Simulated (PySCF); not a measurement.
## Si₂HF: geometry relaxation

- system: Si₂HF
- method: RKS PBE-D4/def2-SVP, density fitting (PySCF 2.14.0)

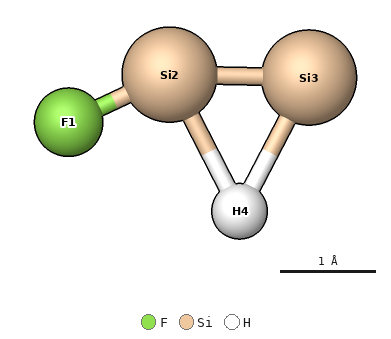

Figure 1. The starting structure (ball-and-stick view, seen on its broad side; atoms are numbered from 1 in the order of the input). Bond lengths as drawn: F–Si 1.18 Å, H–Si 1.59 to 1.62 Å and Si–Si 1.48 Å.

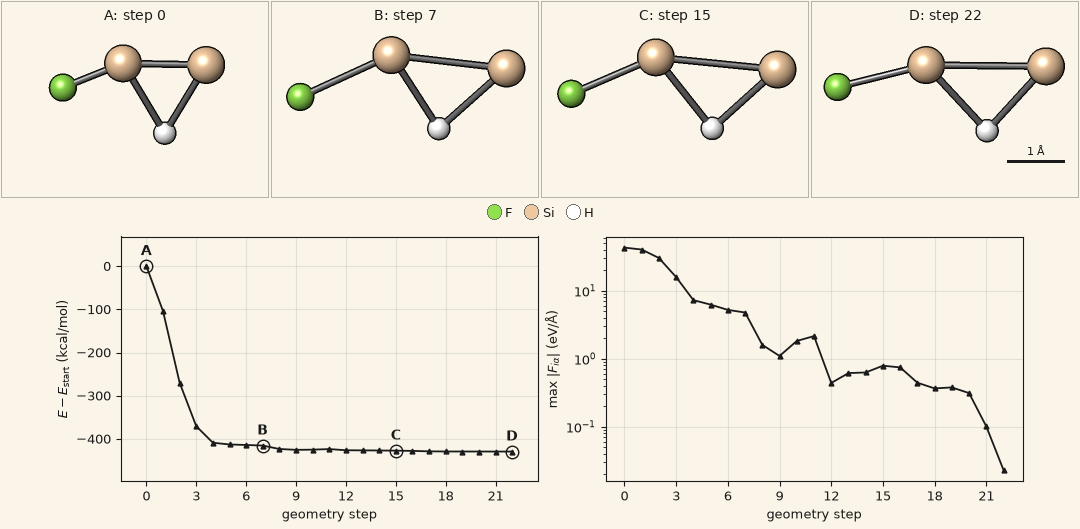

Figure 2. Frames of the relaxation (ball-and-stick view, seen at a tilt) above the curves, on which the letters mark them (the first geometry is step 0 here and step 1 in the log).

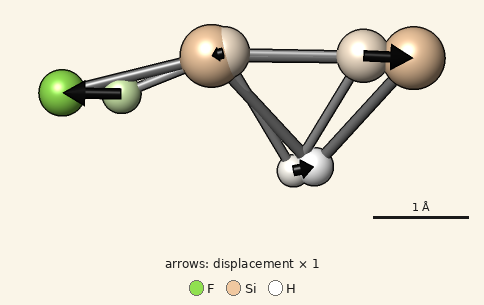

Figure 3. Start (faint) and end (solid) with the displacements as black arrows, at true length (ball-and-stick view, seen at a tilt). The two geometries are laid on each other by the best rigid fit. Over 22 geometry steps the energy falls by 429.4 kcal/mol. The largest force component goes from 43 to 0.023 eV/Å. F1 moves most after the best rigid fit: 0.63 Å. By element the largest moves are F 0.63 Å, Si 0.53 Å, H 0.22 Å. Distances before and after: Si2–Si3 1.477 → 2.129 Å, F1–Si2 1.182 → 1.638 Å, Si2–H4 1.616 → 1.731 Å, Si3–H4 1.590 → 1.694 Å. Among the angles that change: Si2–H4–Si3 54.8° → 76.9°, F1–Si2–H4 92.0° → 112.5°, Si2–Si3–H4 63.5° → 52.3°. (Atoms are counted from 1 in the order of the input.)

The input and output of the run follow.

**Input**
```python
import json, numpy as np
from pyscf import gto, scf, dft, mp, cc
EV, BOHR = 27.211386245988, 0.529177210903
mol = gto.M(atom="""
F -0.268019 -0.415595 1.263025
Si 0.241358 0.265570 0.442045
Si 0.510250 0.688379 -0.947236
H -0.483589 -0.538354 -0.757834
""", basis="def2-svp", charge=0, spin=0, max_memory=4335, verbose=0)
def mean_field(mol, dm=None):
    mf = dft.RKS(mol, xc="pbe").density_fit()
    mf.conv_tol = 1e-9; mf.grids.level = 4
    mf.kernel(dm0=dm)
    if not mf.converged: mf = mf.newton().run(mf.mo_coeff, mf.mo_occ)
    assert mf.converged
    return mf
def d4(mol):
    from pyscf.dispersion.dftd4 import DFTD4Dispersion
    real = gto.M(atom=[(mol.atom_pure_symbol(i), mol.atom_coord(i)) for i in range(4)], unit='B', charge=mol.charge, spin=None, basis='def2-svp', verbose=0)
    r = DFTD4Dispersion(real, xc="pbe", atm=True).get_dispersion(grad=True); return r["energy"], r["gradient"]
def energy_and_gradient(mol, dm=None):
    mf = mean_field(mol, dm); e, g = d4(mol)
    return mf, (mf.e_tot + e) * EV, (mf.nuc_grad_method().kernel()[:4] + g) * EV / BOHR
out = {}
# rational-function steps on a BFGS-updated Hessian; the first Hessian (eV/A^2) comes from GFN2-xTB
H = np.load("h0.npy"); x = mol.atom_coords(unit="A").ravel(); dm = old = None; trust = 0.2; steps = []
for it in range(90):
    mol.set_geom_(x.reshape(-1, 3), unit="A"); mf, e, g = energy_and_gradient(mol, dm); g = g.ravel(); dm = mf.make_rdm1()
    print(f"relax step {it + 1}: E = {e:.6f} eV, largest force component {abs(g).max():.4f} eV/A", flush=True); steps.append([e, x.reshape(-1, 3).tolist(), (-g).reshape(-1, 3).tolist()])
    if abs(g).max() < 0.03: out['converged'] = True; break
    if old is not None:
        s, z = x - old[0], g - old[1]
        if s @ z > 1e-8: H = H + np.outer(z, z) / (s @ z) - np.outer(H @ s, H @ s) / (s @ H @ s)
        trust = max(0.03, trust / 2) if e > old[2] + 1e-4 else min(0.35, trust * 1.3)
    w, V = np.linalg.eigh(H); w = np.maximum(abs(w), 0.08); f = V.T @ g; M = np.diag(np.append(w, 0.0)); M[-1, :-1] = M[:-1, -1] = f
    dx = V @ (-f / (w - np.linalg.eigvalsh(M)[0])); big = np.linalg.norm(dx.reshape(-1, 3), axis=1).max(); dx *= min(1, trust / big)
    old = (x, g, e); x = x + dx
out.update(energy=e, forces=steps[-1][2], positions=steps[-1][1], steps=steps)
out['s2'] = mf.spin_square()[0]; out['nelec'] = mol.nelec
print(f"Total energy {out['energy']:.6f} eV, <S^2> {out['s2']:.4f}")
json.dump(out, open("out.json", "w"), default=float)
```

Launch command:
```bash
OMP_NUM_THREADS=2 python run.py
```

**Log**
```
relax step 1: E = -18450.603328 eV, largest force component 43.2129 eV/A
relax step 2: E = -18455.114764 eV, largest force component 40.4910 eV/A
relax step 3: E = -18462.310994 eV, largest force component 30.3977 eV/A
relax step 4: E = -18466.676847 eV, largest force component 15.9022 eV/A
relax step 5: E = -18468.335803 eV, largest force component 7.3057 eV/A
relax step 6: E = -18468.510481 eV, largest force component 6.2740 eV/A
relax step 7: E = -18468.562321 eV, largest force component 5.2498 eV/A
relax step 8: E = -18468.620648 eV, largest force component 4.8022 eV/A
relax step 9: E = -18468.964450 eV, largest force component 1.6072 eV/A
relax step 10: E = -18469.049700 eV, largest force component 1.1026 eV/A
relax step 11: E = -18469.031297 eV, largest force component 1.8337 eV/A
relax step 12: E = -18468.972343 eV, largest force component 2.1619 eV/A
relax step 13: E = -18469.091904 eV, largest force component 0.4424 eV/A
relax step 14: E = -18469.103014 eV, largest force component 0.6181 eV/A
relax step 15: E = -18469.113637 eV, largest force component 0.6311 eV/A
relax step 16: E = -18469.132448 eV, largest force component 0.7933 eV/A
relax step 17: E = -18469.155149 eV, largest force component 0.7493 eV/A
relax step 18: E = -18469.201634 eV, largest force component 0.4460 eV/A
relax step 19: E = -18469.215811 eV, largest force component 0.3680 eV/A
relax step 20: E = -18469.217619 eV, largest force component 0.3806 eV/A
relax step 21: E = -18469.219231 eV, largest force component 0.3139 eV/A
relax step 22: E = -18469.222165 eV, largest force component 0.1015 eV/A
relax step 23: E = -18469.222401 eV, largest force component 0.0232 eV/A
Total energy -18469.222401 eV, <S^2> 0.0000
```

**Trajectory as extended XYZ (Å, eV, eV/Å), 23 frames, from step=1 to step=23**
```
4
Properties=species:S:1:pos:R:3:forces:R:3 step=1 energy=-18450.60333
F    -0.2680   -0.4156    1.2630  -23.9328 -32.1867  41.2750
Si    0.2414    0.2656    0.4420   14.7349  17.9792   2.3385
Si    0.5102    0.6884   -0.9472    8.8164  13.7115 -43.2129
H    -0.4836   -0.5384   -0.7578    0.3812   0.4934  -0.4001
4
Properties=species:S:1:pos:R:3:forces:R:3 step=2 energy=-18455.11476
F    -0.2885   -0.4450    1.3205  -14.8078 -20.0100  26.8105
Si    0.2466    0.2726    0.4331    6.9463   7.6272  13.9526
Si    0.4980    0.6761   -0.9860    8.0315  12.5700 -40.4910
H    -0.4561   -0.5042   -0.7675   -0.1701  -0.1890  -0.2706
4
Properties=species:S:1:pos:R:3:forces:R:3 step=3 energy=-18462.31099
F    -0.2192   -0.3763    1.5241   -3.2907  -4.6575   8.7939
Si    0.3115    0.3550    0.3932    0.5035  -0.8166  21.1436
Si    0.4129    0.5866   -1.1725    2.8817   5.6195 -30.3977
H    -0.5051   -0.5658   -0.7443   -0.0947  -0.1474   0.4604
4
Properties=species:S:1:pos:R:3:forces:R:3 step=4 energy=-18466.67685
F    -0.0698   -0.2105    1.7292    0.1882   0.1544   1.0636
Si    0.3843    0.4488    0.3179    0.1643  -0.8111  14.3376
Si    0.2595    0.4184   -1.4224   -0.5312   0.4716 -15.9022
H    -0.5741   -0.6574   -0.6243    0.1786   0.1833   0.5023
4
Properties=species:S:1:pos:R:3:forces:R:3 step=5 energy=-18468.33580
F     0.1199    0.0072    1.8869    0.8284   1.1846  -2.3095
Si    0.4547    0.5397    0.2254   -0.6269  -1.2990   7.3057
Si    0.0896    0.2294   -1.6631   -1.0812  -0.9818  -4.6914
H    -0.6642   -0.7773   -0.4484    0.8794   1.0952  -0.3032
4
Properties=species:S:1:pos:R:3:forces:R:3 step=6 energy=-18468.51048
F     0.0867   -0.0482    1.9289    0.8916   1.3017  -2.9024
Si    0.4398    0.5111    0.2229   -0.4065  -0.9749   6.2740
Si    0.0475    0.1842   -1.7106   -0.4292  -0.2673  -3.3049
H    -0.5745   -0.6497   -0.4365   -0.0558  -0.0608  -0.0652
4
Properties=species:S:1:pos:R:3:forces:R:3 step=7 energy=-18468.56232
F     0.1823   -0.0063    1.9408    0.8227   1.2655  -3.0631
Si    0.4778    0.5178    0.1995   -0.6813  -1.3223   5.2498
Si   -0.0122    0.1542   -1.7538   -0.5353  -0.4237  -1.7531
H    -0.6483   -0.6743   -0.3738    0.3945   0.4794  -0.4318
4
Properties=species:S:1:pos:R:3:forces:R:3 step=8 energy=-18468.62065
F     0.3127   -0.1127    1.9243    0.6063   1.4111  -2.9814
Si    0.4907    0.5042    0.2053   -0.3865  -1.5945   4.8022
Si   -0.1424    0.2505   -1.7408   -0.5360  -0.2763  -1.3836
H    -0.6578   -0.6601   -0.3625    0.3153   0.4612  -0.4362
4
Properties=species:S:1:pos:R:3:forces:R:3 step=9 energy=-18468.96445
F     0.4045   -0.2363    1.7339    0.3804  -0.1183   1.3706
Si    0.5522    0.4119    0.2668    0.2547   0.1276   0.3288
Si   -0.2275    0.2667   -1.6563   -0.1808   0.3014  -1.6072
H    -0.7236   -0.4687   -0.3031   -0.4549  -0.3117  -0.0900
4
Properties=species:S:1:pos:R:3:forces:R:3 step=10 energy=-18469.04970
F     0.7047   -0.4160    1.7426    0.3075   0.4950  -0.5714
Si    0.6698    0.3347    0.2503   -1.1026  -0.7722  -0.0333
Si   -0.4409    0.3891   -1.6746    0.5498   0.1287   0.5336
H    -0.9289   -0.3346   -0.2732    0.2454   0.1497   0.0721
4
Properties=species:S:1:pos:R:3:forces:R:3 step=11 energy=-18469.03130
F     0.4663   -0.1724    1.8220    0.4656   0.7781  -1.1310
Si    0.5722    0.4316    0.2351   -0.5159  -1.0328   1.8337
Si   -0.2559    0.2344   -1.7131   -0.1083   0.0301  -0.3876
H    -0.7791   -0.5175   -0.2916    0.1594   0.2245  -0.3134
4
Properties=species:S:1:pos:R:3:forces:R:3 step=12 energy=-18468.97234
F     0.5181   -0.2974    1.7110    0.4034  -0.5886   2.1619
Si    0.5696    0.3845    0.2813    0.0880   0.5027  -0.9730
Si   -0.3174    0.3206   -1.6238   -0.0575   0.3976  -1.2260
H    -0.7591   -0.4499   -0.2782   -0.4328  -0.3107   0.0372
4
Properties=species:S:1:pos:R:3:forces:R:3 step=13 energy=-18469.09190
F     0.5941   -0.3164    1.7500    0.3819   0.2166   0.2363
Si    0.5972    0.3825    0.2640   -0.4424  -0.4283   0.0841
Si   -0.3717    0.3423   -1.6540    0.1586   0.2508  -0.3095
H    -0.8099   -0.4413   -0.2780   -0.0982  -0.0365  -0.0121
4
Properties=species:S:1:pos:R:3:forces:R:3 step=14 energy=-18469.10301
F     0.6576   -0.3422    1.7371    0.3441   0.2768   0.0168
Si    0.6091    0.3806    0.2562   -0.6181  -0.5168  -0.0274
Si   -0.4215    0.3888   -1.6536    0.2718   0.2101   0.0135
H    -0.8391   -0.4227   -0.2786    0.0014   0.0310  -0.0025
4
Properties=species:S:1:pos:R:3:forces:R:3 step=15 energy=-18469.11364
F     0.7101   -0.3564    1.7298    0.2865   0.3763  -0.2359
Si    0.5990    0.3889    0.2539   -0.6311  -0.6123   0.0931
Si   -0.4722    0.4427   -1.6402    0.2970   0.1597   0.1789
H    -0.8450   -0.4354   -0.2806    0.0476   0.0744  -0.0365
4
Properties=species:S:1:pos:R:3:forces:R:3 step=16 energy=-18469.13245
F     0.8095   -0.3727    1.7095    0.1408   0.5381  -0.6004
Si    0.5732    0.3950    0.2451   -0.5413  -0.7933   0.4156
Si   -0.5514    0.5283   -1.6082    0.2296   0.0143   0.3289
H    -0.8474   -0.4959   -0.2947    0.1696   0.2398  -0.1429
4
Properties=species:S:1:pos:R:3:forces:R:3 step=17 energy=-18469.15515
F     0.8424   -0.3561    1.7043    0.1176   0.4627  -0.4990
Si    0.5574    0.3915    0.2451   -0.4179  -0.7493   0.5085
Si   -0.5682    0.5514   -1.5820    0.0852   0.0240   0.0982
H    -0.8614   -0.5143   -0.3018    0.2159   0.2634  -0.1055
4
Properties=species:S:1:pos:R:3:forces:R:3 step=18 energy=-18469.20163
F     0.9986   -0.3852    1.6615   -0.0246   0.2921  -0.3813
Si    0.5388    0.3484    0.2513   -0.1460  -0.4460   0.3756
Si   -0.6583    0.6574   -1.4942    0.0617   0.1230  -0.0801
H    -0.8992   -0.4928   -0.3101    0.1065   0.0294   0.0833
4
Properties=species:S:1:pos:R:3:forces:R:3 step=19 energy=-18469.21581
F     1.0598   -0.3784    1.6219   -0.0398   0.1704  -0.2345
Si    0.5094    0.3281    0.2390    0.0640  -0.2653   0.3680
Si   -0.7080    0.6918   -1.4629   -0.0505   0.1319  -0.2032
H    -0.9124   -0.5054   -0.3121    0.0273  -0.0378   0.0719
4
Properties=species:S:1:pos:R:3:forces:R:3 step=20 energy=-18469.21762
F     1.1623   -0.4041    1.5821   -0.1965   0.1886  -0.3806
Si    0.4989    0.2988    0.2411    0.0983  -0.1331   0.2317
Si   -0.7784    0.7501   -1.4137    0.1084  -0.0278   0.1284
H    -0.9362   -0.5090   -0.2945   -0.0095  -0.0250   0.0170
4
Properties=species:S:1:pos:R:3:forces:R:3 step=21 energy=-18469.21923
F     1.1648   -0.3802    1.5709    0.1370  -0.1573   0.2945
Si    0.5123    0.2899    0.2417   -0.1277   0.1806  -0.3139
Si   -0.7566    0.7250   -1.4101    0.0230   0.0768  -0.0610
H    -0.9437   -0.4929   -0.2718   -0.0319  -0.0988   0.0766
4
Properties=species:S:1:pos:R:3:forces:R:3 step=22 energy=-18469.22216
F     1.1562   -0.3655    1.5730   -0.0110   0.0181  -0.0335
Si    0.5029    0.3123    0.2325    0.0586  -0.0413   0.1015
Si   -0.7561    0.7366   -1.4231   -0.0553   0.0093  -0.0641
H    -0.9245   -0.5132   -0.2878    0.0084   0.0155  -0.0076
4
Properties=species:S:1:pos:R:3:forces:R:3 step=23 energy=-18469.22240
F     1.1637   -0.3705    1.5568   -0.0118   0.0086  -0.0232
Si    0.5071    0.3117    0.2206   -0.0010  -0.0008   0.0008
Si   -0.7608    0.7446   -1.4341    0.0126  -0.0010   0.0126
H    -0.9296   -0.5013   -0.2988    0.0007  -0.0049   0.0059
```

**Key numbers**

| quantity | value |
| --- | --- |
| outcome | converged |
| total energy | −18469.2224 eV |
| largest force (length of the vector) at the end | 0.027 eV/Å |
| hardware | 2 threads of Arm Neoverse V1, 23 GiB of memory available, shared host |
| wall time | 58 s (CPU time 1.8 min) |
| peak memory | 0.55 GiB |
